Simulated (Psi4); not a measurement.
## Run report: NF$_{3}$, single-point calculation

System: NF$_{3}$, SMILES FN(F)F.
Method: TPSS/cc-pVDZ-DK, RKS, sfX2C (Psi4 1.11).

The geometry comes from this level: GFN2-xTB.

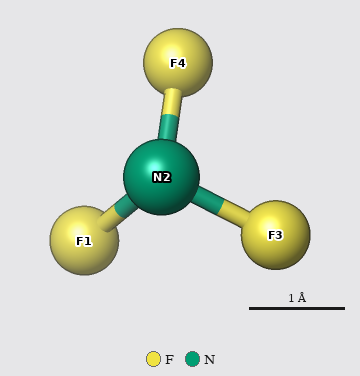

*The structure as given in the input (ball-and-stick view, seen at a tilt; atoms are numbered from 1 in the order of the input).*

### Key numbers

| quantity | value |
| --- | --- |
| outcome | converged |
| total energy | −354.433169 hartree |
| basis functions | 56 |
| HOMO | −7.83 eV |
| LUMO | −0.05 eV |
| dipole moment | 0.01 D |
| hardware | 1 thread of AMD EPYC (Zen 5), 64 GiB of memory available, shared host |
| wall time | 7.2 s |
| peak memory | 1.1 GiB |

### Input file (input.inp)
```
memory 1.6 GB

molecule {
  F      0.623050    -0.000560     1.070480
  N      0.341300    -0.071640    -0.257040
  F     -0.635810    -1.014280    -0.318110
  F     -0.328540     1.086490    -0.495330
  units angstrom
  symmetry c1
}

set {
  basis cc-pVDZ-DK
  puream true
  scf_type pk
  dft_radial_points 99
  dft_spherical_points 590
  relativistic x2c
}

E, wfn = energy("tpss", return_wfn=True)
print_variables()
```

Launch command:
```bash
psi4 -n 1 input.inp input.out
```

### Output
```
Psi4 1.11 release

Relativistic analytic gradients are not implemented yet, re-routing to finite differences.

   => Loading Basis Set <=

    Name: CC-PVDZ-DK
    Role: ORBITAL
    Keyword: BASIS

         ---------------------------------------------------------
                                   SCF
                              RKS Reference
                        1 Threads,   1525 MiB Core
         ---------------------------------------------------------

  ==> Geometry <==

    Molecular point group: c1
    Full point group: C1

    Geometry (in Angstrom), charge = 0, multiplicity = 1:

       Center              X                  Y                   Z               Mass
    ------------   -----------------  -----------------  -----------------  -----------------
         F            0.647063338885    -0.005603155233     1.052395064088    18.998403162730
         N            0.365313338885    -0.076683155233    -0.275124935912    14.003074004430
         F           -0.611796661115    -1.019323155233    -0.336194935912    18.998403162730
         F           -0.304526661115     1.081446844767    -0.513414935912    18.998403162730

  Running in c1 symmetry.

  Rotational constants: A =      0.35972  B =      0.35957  C =      0.19547 [cm^-1]
  Rotational constants: A =  10784.19363  B =  10779.73080  C =   5859.90055 [MHz]
  Nuclear repulsion =  133.948493292085743

  Charge       = 0
  Multiplicity = 1
  Electrons    = 34
  Nalpha       = 17
  Nbeta        = 17

  ==> Algorithm <==

  SCF Algorithm Type is PK.
  DIIS enabled.
  MOM disabled.
  Fractional occupation disabled.
  Guess Type is SAD.
  Energy threshold   = 1.00e-06
  Density threshold  = 1.00e-06
  Integral threshold = 1.00e-12

  ==> Primary Basis <==

  Basis Set: CC-PVDZ-DK
    Blend: CC-PVDZ-DK
    Number of shells: 24
    Number of basis functions: 56
    Number of Cartesian functions: 60
    Spherical Harmonics?: true
    Max angular momentum: 2

  ==> DFT Potential <==

   => LibXC <=

    Version 7.1.2

   => Composite Functional: TPSS <=

    TPSS Meta-GGA XC Functional

    Deriv               =              1
    GGA                 =           TRUE
    Meta                =           TRUE

    Exchange Hybrid     =          FALSE
    MP2 Hybrid          =          FALSE

   => Exchange Functionals <=

    1.0000   XC_MGGA_X_TPSS

   => Correlation Functionals <=

    1.0000   XC_MGGA_C_TPSS

   => LibXC Density Thresholds  <==

    XC_MGGA_C_TPSS:  1.00E-15
    XC_MGGA_X_TPSS:  1.00E-15

   => Molecular Quadrature <=

    Radial Scheme          =       TREUTLER
    Pruning Scheme         =           NONE
    Nuclear Scheme         =       TREUTLER

    Blocking Scheme        =         OCTREE
    BS radius alpha        =              1
    Pruning alpha          =              1
    Radial Points          =             99
    Spherical Points       =            590
    Total Points           =         221828
    Total Blocks           =           1689
    Max Points             =            256
    Max Functions          =             56
    Weights Tolerance      =       1.00E-15

   => Loading Basis Set <=

    Name: (CC-PVDZ-DK AUX)
    Role: DECON
    Keyword: BASIS_RELATIVISTIC

  ==> Integral Setup <==

  Using in-core PK algorithm.
   Calculation information:
      Number of atoms:                   4
      Number of AO shells:              24
      Number of primitives:             88
      Number of atomic orbitals:        60
      Number of basis functions:        56

      Integral cutoff                 1.00e-12
      Number of threads:                 1

  Performing in-core PK
  Using 2548812 doubles for integral storage.
  We computed 44830 shell quartets total.
  Whereas there are 45150 unique shell quartets.

  ==> DiskJK: Disk-Based J/K Matrices <==

    J tasked:                  Yes
    K tasked:                   No
    wK tasked:                  No
    Memory [MiB]:              310
    Schwarz Cutoff:          1E-12

  Cached 100.0% of DFT collocation blocks in 0.814 [GiB].

 OEINTS: Using relativistic (X2C) overlap, kinetic, and potential integrals.
         ------------------------------------------------------------
         Spin-Free X2C Integrals at the One-Electron Level (SFX2C-1e)
         ------------------------------------------------------------

  ==> X2C Options <==

    Computational Basis: CC-PVDZ-DK
    X2C Basis: (CC-PVDZ-DK AUX)
    The X2C Hamiltonian will be computed in the X2C Basis

    Comparing only 56 out of 104 elements of H_Dirac

    The 1-norm of |H_X2C - H_Dirac| is: 25.670612962177

    WARNING: The X2C and Dirac Hamiltonians have substatially different eigenvalues!
             This is probably caused by the recontraction of the basis set.

  Minimum eigenvalue in the overlap matrix is 1.2020451131E-02.
  Reciprocal condition number of the overlap matrix is 3.7173903314E-03.
    Using symmetric orthogonalization.

  ==> Pre-Iterations <==

  SCF Guess: Superposition of Atomic Densities via on-the-fly atomic UHF (no occupation information).

   -------------------------
    Irrep   Nso     Nmo
   -------------------------
     A         56      56
   -------------------------
    Total      56      56
   -------------------------

  ==> Iterations <==

                        Total Energy        Delta E     RMS |[F,P]|

   @RKS iter SAD:  -354.22095512932594   -3.54221e+02   0.00000e+00
   @RKS iter   1:  -354.37198416759327   -1.51029e-01   8.13418e-03 DIIS/ADIIS
   @RKS iter   2:  -354.18539678253740    1.86587e-01   1.56352e-02 DIIS/ADIIS
   @RKS iter   3:  -354.42942485938937   -2.44028e-01   1.65554e-03 DIIS/ADIIS
   @RKS iter   4:  -354.43306455366314   -3.63969e-03   2.93311e-04 DIIS/ADIIS
   @RKS iter   5:  -354.43316698896365   -1.02435e-04   5.16694e-05 DIIS
   @RKS iter   6:  -354.43316941371177   -2.42475e-06   3.08300e-06 DIIS
   @RKS iter   7:  -354.43316941073249    2.97928e-09   3.47882e-06 DIIS
   @RKS iter   8:  -354.43316942393903   -1.32065e-08   1.93102e-07 DIIS
  Energy and wave function converged.

  ==> Post-Iterations <==

   Electrons on quadrature grid:
      Ntotal   =   33.9999999168 ; deviation = -8.320e-08

    Orbital Energies [Eh]
    ---------------------

    Doubly Occupied:

       1A    -24.507542     2A    -24.507516     3A    -24.507493
       4A    -14.377794     5A     -1.296980     6A     -1.169191
       7A     -1.169147     8A     -0.754075     9A     -0.572977
      10A     -0.572956    11A     -0.516307    12A     -0.421682
      13A     -0.421654    14A     -0.378949    15A     -0.378922
      16A     -0.362367    17A     -0.287574

    Virtual:

      18A     -0.001830    19A      0.006950    20A      0.007018
      21A      0.616737    22A      0.616748    23A      0.650288
      24A      0.828705    25A      0.983376    26A      0.983418
      27A      1.014110    28A      1.104516    29A      1.104550
      30A      1.227845    31A      1.267431    32A      1.277444
      33A      1.277469    34A      1.609179    35A      1.609204
      36A      1.654357    37A      1.953108    38A      1.953317
      39A      2.138073    40A      2.138088    41A      2.613915
      42A      3.421444    43A      3.457454    44A      3.457480
      45A      3.461023    46A      3.465306    47A      3.471673
      48A      3.471709    49A      3.513898    50A      3.513914
      51A      3.791886    52A      3.791973    53A      3.796676
      54A      3.970684    55A      4.146766    56A      4.146909

    Final Occupation by Irrep:
              A
    DOCC [    17 ]
    NA   [    17 ]
    NB   [    17 ]

  @RKS Final Energy:  -354.43316942393903

   => Energetics <=

    Nuclear Repulsion Energy =            133.9484932920857432
    One-Electron Energy =                -758.1782869594792373
    Two-Electron Energy =                 308.0942060370072113
    DFT Exchange-Correlation Energy =     -38.2975817935526948
    Empirical Dispersion Energy =           0.0000000000000000
    VV10 Nonlocal Energy =                  0.0000000000000000
    Total Energy =                       -354.4331694239390345

Computation Completed

Properties will be evaluated at   0.000000,   0.000000,   0.000000 [a0]

Properties computed using the SCF density matrix

 Multipole Moments:

 ------------------------------------------------------------------------------------
     Multipole            Electronic (a.u.)      Nuclear  (a.u.)        Total (a.u.)
 ------------------------------------------------------------------------------------

 L = 1.  Multiply by 2.5417464519 to convert [e a0] to [Debye]
 Dipole X            :         -0.2554722            0.2529465           -0.0025257
 Dipole Y            :          0.0537567           -0.0530962            0.0006606
 Dipole Z            :          0.1926162           -0.1904992            0.0021171
 Magnitude           :                                                    0.0033611

 ------------------------------------------------------------------------------------

	total time  =          7 seconds =       0.12 minutes

  Variable Map:
  ----------------------------------------------------------------------------
  "CURRENT ENERGY"              =>    -354.433169423939
  "CURRENT REFERENCE ENERGY"    =>    -354.433169423939
  "DD SOLVATION ENERGY"         =>       0.000000000000
  "DFT FUNCTIONAL TOTAL ENERGY" =>    -354.433169423939
  "DFT TOTAL ENERGY"            =>    -354.433169423939
  "DFT VV10 ENERGY"             =>       0.000000000000
  "DFT XC ENERGY"               =>     -38.297581793553
  "GRID ELECTRONS ALPHA"        =>      16.999999958398
  "GRID ELECTRONS BETA"         =>      16.999999958398
  "GRID ELECTRONS TOTAL"        =>      33.999999916795
  "NUCLEAR REPULSION ENERGY"    =>     133.948493292086
  "ONE-ELECTRON ENERGY"         =>    -758.178286959479
  "PCM POLARIZATION ENERGY"     =>       0.000000000000
  "PE ENERGY"                   =>       0.000000000000
  "SCF ITERATION ENERGY"        =>    -354.433169423939
  "SCF ITERATIONS"              =>       8.000000000000
  "SCF TOTAL ENERGY"            =>    -354.433169423939
  "TWO-ELECTRON ENERGY"         =>     308.094206037007
  "XC GRID RADIAL POINTS"       =>      99.000000000000
  "XC GRID SPHERICAL POINTS"    =>     590.000000000000
  "XC GRID TOTAL POINTS"        =>  221828.000000000000

  Array Variable Map:
  ----------------------------------------------------------------------------
  "CURRENT DIPOLE"              =>      -0.002525655537 ... 0.002117051823 1 by 3
  "SCF DIPOLE"                  =>      -0.002525655537 ... 0.002117051823 1 by 3
  "SCF TOTAL ENERGIES"          =>    -354.220955129326 ... -354.433169423939 1 by 9

    Psi4 run time: 0:00:06.33
```

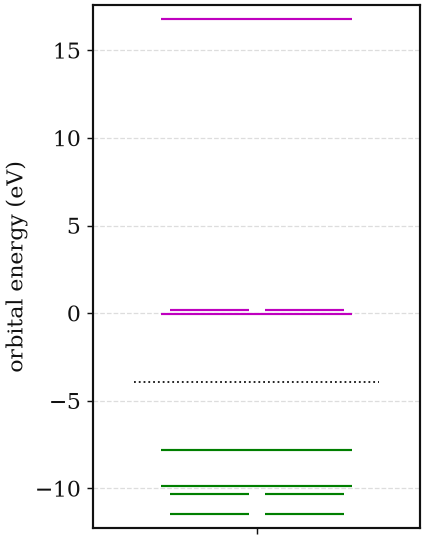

*Orbital energies near the frontier; the dotted line parts filled from empty levels, and levels within 0.02 eV of each other stand side by side.*

Highest filled −7.83 eV, lowest empty −0.05 eV, 7.78 eV apart.
